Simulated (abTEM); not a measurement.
# High-resolution microscope picture of Ni₃Ge along [001]

Ni₃Ge in the cubic space group Pm3̄m; a = 3.586 Å. Simulated picture (abTEM, multislice) for a parallel beam of 200 keV electrons through 14 Å of crystal, with a spherical aberration of −8.0 µm and a 35 mrad aperture. Underfocus counts as positive. On the right, the intensity at the marked columns in five pictures at separate settings of the focus.

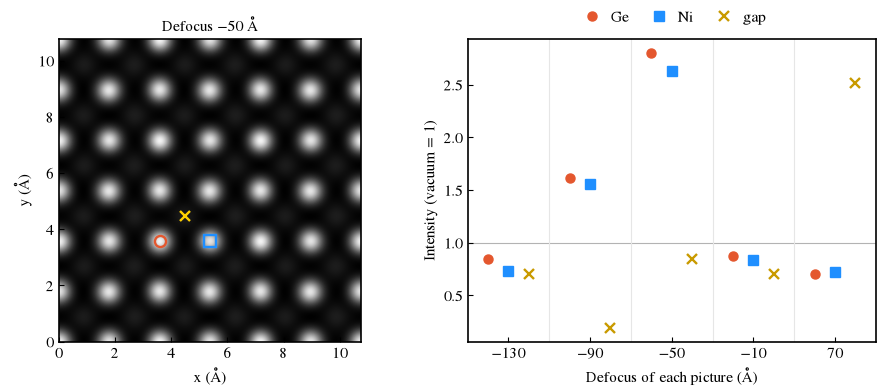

The Ge column is dark at a defocus of 70 Å (0.71 of the vacuum level) and bright at −50 Å (2.80). So a spot's brightness alone doesn't tell whether an atom sits there. In the picture shown, the darkest of these places is the gap between the columns (0.84) and the brightest the Ge column (2.80). Whether Ni₃Ge takes this structure at room conditions isn't tested here.

Measured cost: 6.8 s on 1 thread of Arm Neoverse N1, shared host (abTEM, HRTEM image, Ni3Ge).
